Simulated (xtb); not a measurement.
Property calculation, with input and output: CH8N2Si2

The run: property calculation of CH8N2Si2. Method and program: GFN1-xTB (xtb 6.7.1 later snapshot).

The geometry was optimised with GFN2-xTB.

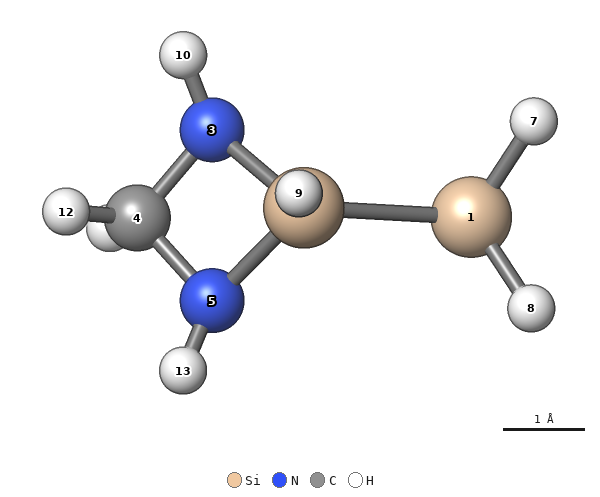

Fig. 1: The structure (ball-and-stick view, seen on its broad side; atoms are numbered from 1 in the order of the input). Bond lengths as drawn: C–H 1.10 Å, C–N 1.44 Å, H–N 1.00 Å, H–Si 1.46 to 1.48 Å, N–Si 1.74 Å and Si–Si 2.29 Å.

Input file (mol.coord):
```
$coord
     -4.071471627290      1.464310979450      0.638217204070  si
      0.113440259261      0.560738432960      1.233499830588  si
      1.008868086154     -2.462898955486      0.308422200800  n
      2.889844778823     -1.523005872881     -1.432280121638  c
      2.012161480240      1.062063876562     -1.402630318742  n
     -5.269501298519      0.554766898406     -1.684766429149  h
     -5.569646498893      0.440343981560      2.735397462657  h
     -4.486115333555      4.205377620481      0.704452104738  h
      1.260258352513      1.407978243675      3.649684756273  h
      1.356086364293     -4.071830675254      1.253285263113  h
      2.731107784354     -2.390654725742     -3.313313506090  h
      4.847204201449     -1.755479980732     -0.763430457088  h
      3.216313864113      2.442754474998     -1.898777912763  h
$end
```

File .CHRG:
```
0
```

File .UHF:
```
0
```

Run on 1 thread of Arm Neoverse V1, 24 GiB of memory available, shared host.

Run as:
```bash
xtb mol.coord --gfn 1 --esp -P 1 > run.log
```

The program's output:
```
* xtb version 6.7.1
   ID    Z sym.   atoms
    1   14 si     1, 2
    2    7 n      3, 5
    3    6 c      4
    4    1 h      6-13

           -------------------------------------------------
          |                Calculation Setup                |
           -------------------------------------------------

          program call               : xtb mol.coord --gfn 1 --esp -P 1
          coordinate file            : mol.coord
          omp threads                :                     1

           -------------------------------------------------
          |                 G F N 1 - x T B                 |
           -------------------------------------------------

      * Hamiltonian:
        H0-scaling (s, p, d)           1.850000    2.250000    2.000000
        zeta-weighting                 0.000000
      * Dispersion:
        s8                             2.400000
        a1                             0.630000
        a2                             5.000000
        s9                             0.000000
      * Repulsion:
        kExp                           1.500000
        rExp                           1.000000
      * Coulomb:
        alpha                          2.000000
        third order                    atomic
        anisotropic                    false
      * Halogen bond correction:
        rad-scale                      1.300000
        damping                        0.440000

          ...................................................
          :                      SETUP                      :
          :.................................................:
          :  # basis functions                  48          :
          :  # atomic orbitals                  46          :
          :  # shells                           28          :
          :  # electrons                        30          :
          :  # halogen bonds                     0          :
          :  max. iterations                   250          :
          :  Hamiltonian                  GFN1-xTB          :
          :  restarted?                      false          :
          :  GBSA solvation                  false          :
          :  PC potential                    false          :
          :  electronic temp.          300.0000000     K    :
          :  accuracy                    1.0000000          :
          :  -> integral cutoff          0.2500000E+02      :
          :  -> integral neglect         0.1000000E-07      :
          :  -> SCF convergence          0.1000000E-05 Eh   :
          :  -> wf. convergence          0.2000000E-04 e    :
          :  Broyden damping             0.4000000          :
          :  net charge                          0          :
          :  unpaired electrons                  0          :
          ...................................................

 iter      E             dE          RMSdq      gap      omega  full diag
   1    -16.6816352 -0.166816E+02  0.669E+00    3.42       0.0  T
   2    -16.7094114 -0.277761E-01  0.400E+00    3.68       1.0  T
   3    -16.7084388  0.972567E-03  0.572E-01    3.39       1.0  T
   4    -16.7108115 -0.237274E-02  0.208E-01    3.62       1.0  T
   5    -16.7114736 -0.662072E-03  0.332E-02    3.58       1.0  T
   6    -16.7114810 -0.744526E-05  0.147E-02    3.58       1.9  T
   7    -16.7114812 -0.161577E-06  0.268E-03    3.58      10.4  T
   8    -16.7114812 -0.329186E-07  0.551E-04    3.58      50.3  T
   9    -16.7114812 -0.109117E-08  0.332E-05    3.58     834.3  T
  10    -16.7114812 -0.444444E-11  0.103E-05    3.58    2700.0  T

   *** convergence criteria satisfied after 10 iterations ***

         #    Occupation            Energy/Eh            Energy/eV
      -------------------------------------------------------------
         1        2.0000           -0.7482544             -20.3610
       ...           ...                  ...                  ...
         9        2.0000           -0.4746186             -12.9150
        10        2.0000           -0.4694907             -12.7755
        11        2.0000           -0.4680917             -12.7374
        12        2.0000           -0.4597697             -12.5110
        13        2.0000           -0.4114514             -11.1962
        14        2.0000           -0.3954466             -10.7607
        15        2.0000           -0.3848739             -10.4730 (HOMO)
        16                         -0.2534680              -6.8972 (LUMO)
        17                         -0.2388147              -6.4985
        18                         -0.1765037              -4.8029
        19                         -0.1753729              -4.7721
        20                         -0.1490707              -4.0564
       ...                                ...                  ...
        46                          1.6716580              45.4881
      -------------------------------------------------------------
                  HL-Gap            0.1314059 Eh            3.5757 eV
             Fermi-level           -0.3191709 Eh           -8.6851 eV

 SCC (total)                   0 d,  0 h,  0 min,  0.011 sec
 SCC setup                      ...        0 min,  0.000 sec (  0.747%)
 Dispersion                     ...        0 min,  0.000 sec (  0.332%)
 classical contributions        ...        0 min,  0.000 sec (  0.096%)
 integral evaluation            ...        0 min,  0.003 sec ( 23.008%)
 iterations                     ...        0 min,  0.004 sec ( 31.990%)
 molecular gradient             ...        0 min,  0.005 sec ( 42.346%)
 printout                       ...        0 min,  0.000 sec (  1.352%)

         :::::::::::::::::::::::::::::::::::::::::::::::::::::
         ::                     SUMMARY                     ::
         :::::::::::::::::::::::::::::::::::::::::::::::::::::
         :: total energy             -16.550452012264 Eh    ::
         :: gradient norm              0.052142918622 Eh/a0 ::
         :: HOMO-LUMO gap              3.575735494226 eV    ::
         ::.................................................::
         :: SCC energy               -16.711481234117 Eh    ::
         :: -> electrostatic           0.042307064899 Eh    ::
         :: repulsion energy           0.165925962965 Eh    ::
         :: dispersion energy         -0.004896741111 Eh    ::
         :: halogen bond corr.         0.000000000000 Eh    ::
         :: add. restraining           0.000000000000 Eh    ::
         :: total charge               0.000000000000 e     ::
         :::::::::::::::::::::::::::::::::::::::::::::::::::::

           -------------------------------------------------
          |                Property Printout                |
           -------------------------------------------------

    * Orbital Energies and Occupations

         #    Occupation            Energy/Eh            Energy/eV
      -------------------------------------------------------------
         1        2.0000           -0.7482544             -20.3610
       ...           ...                  ...                  ...
         3        2.0000           -0.6389756             -17.3874
         4        2.0000           -0.6140988             -16.7105
         5        2.0000           -0.5795478             -15.7703
         6        2.0000           -0.5502168             -14.9722
         7        2.0000           -0.5310632             -14.4510
         8        2.0000           -0.5021242             -13.6635
         9        2.0000           -0.4746186             -12.9150
        10        2.0000           -0.4694907             -12.7755
        11        2.0000           -0.4680917             -12.7374
        12        2.0000           -0.4597697             -12.5110
        13        2.0000           -0.4114514             -11.1962
        14        2.0000           -0.3954466             -10.7607
        15        2.0000           -0.3848739             -10.4730 (HOMO)
        16                         -0.2534680              -6.8972 (LUMO)
        17                         -0.2388147              -6.4985
        18                         -0.1765037              -4.8029
        19                         -0.1753729              -4.7721
        20                         -0.1490707              -4.0564
        21                         -0.1130138              -3.0753
        22                         -0.0908736              -2.4728
        23                         -0.0886106              -2.4112
        24                         -0.0627039              -1.7063
        25                         -0.0607155              -1.6522
        26                         -0.0596807              -1.6240
       ...                                ...                  ...
        46                          1.6716580              45.4881
      -------------------------------------------------------------
                  HL-Gap            0.1314059 Eh            3.5757 eV
             Fermi-level           -0.3191709 Eh           -8.6851 eV

  Mulliken/CM5 charges         n(s)   n(p)   n(d)
     1      0.18503 -0.06496   1.337  2.066  0.411
     2      0.34337  0.30718   1.176  1.685  0.796
     3     -0.44211 -0.75077   1.439  4.003  0.000
     4      0.24257  0.26935   0.976  2.782  0.000
     5     -0.44224 -0.75078   1.439  4.003  0.000
     6     -0.06383  0.02121   1.064  0.000  0.000
     7     -0.07871  0.00588   1.079  0.000  0.000
     8     -0.07799  0.00662   1.078  0.000  0.000
     9     -0.06726  0.01911   1.067  0.000  0.000
    10      0.19906  0.39604   0.801  0.000  0.000
    11      0.00304  0.07435   0.997  0.000  0.000
    12      0.00002  0.07074   1.000  0.000  0.000
    13      0.19904  0.39602   0.801  0.000  0.000

Wiberg/Mayer (AO) data.
largest (>0.10) Wiberg bond orders for each atom

 ---------------------------------------------------------------------------
     #   Z sym  total        # sym  WBO       # sym  WBO       # sym  WBO
 ---------------------------------------------------------------------------
     1  14      3.915 --     2      0.986     7      0.921     8      0.921
                             6      0.917
     2  14      4.555 --     3      1.216     5      1.215     1      0.986
                             9      0.898
     3   7      3.209 --     2      1.216     4      0.953    10      0.930
     4   6      3.953 --    11      0.978    12      0.978     5      0.953
                             3      0.953
     5   7      3.208 --     2      1.215     4      0.953    13      0.930
     6   1      0.989 --     1      0.917
     7   1      0.987 --     1      0.921
     8   1      0.987 --     1      0.921
     9   1      0.993 --     2      0.898
    10   1      0.961 --     3      0.930
    11   1      1.024 --     4      0.978
    12   1      1.008 --     4      0.978
    13   1      0.961 --     5      0.930
 ---------------------------------------------------------------------------

Topologies differ in total number of bonds
Writing topology from bond orders to xtbtopo.mol

 dipole moment from electron density (au)
     X       Y       Z
   1.0806  -0.2050   0.2170  total (Debye):    2.850

 ESP plotting routine
 writing <xtb_esp.dat> and <xtb_esp_profile.dat>
 generated          371  surface points
 computing CAO density maxtrix ...
 computing primitive pair data ...
 number of prim pairs       20827
         371  points read.
 computing ESP ...
maximum/minimum/av ESP value :    0.046698   -0.048952    0.011549

           -------------------------------------------------
          | TOTAL ENERGY              -16.550452012264 Eh   |
          | GRADIENT NORM               0.052142918622 Eh/α |
          | HOMO-LUMO GAP               3.575735494226 eV   |
           -------------------------------------------------

------------------------------------------------------------------------
------------------------------------------------------------------------
 total:
 *  cpu-time:     0 d,  0 h,  0 min,  2.433 sec
 * ratio c/w:     1.000 speedup
 SCF:
 *  cpu-time:     0 d,  0 h,  0 min,  0.011 sec
 * ratio c/w:     1.000 speedup
```

Standard error:
```
normal termination of xtb
```

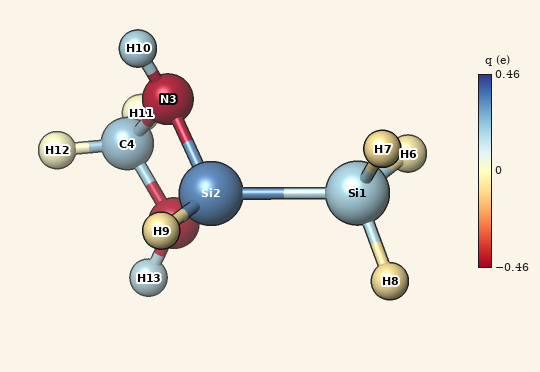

Fig. 2: Mulliken charges, as the colour of each atom (ball-and-stick view, seen at a tilt; atoms are numbered from 1 in the order of the input). By element: Si +0.19 to +0.34, N −0.44, C +0.24 and H −0.08 to +0.20 e.

Results in brief:

| quantity | value |
| --- | --- |
| outcome | converged |
| electrons treated | 30 |
| total energy | −16.550452 hartree |
| dispersion energy | −0.004897 hartree |
| basis functions | 48 |
| HOMO | −10.47 eV |
| LUMO | −6.90 eV |
| dipole moment | 2.85 D |
| wall time | 2.5 s |
| peak memory | 0.073 GiB |
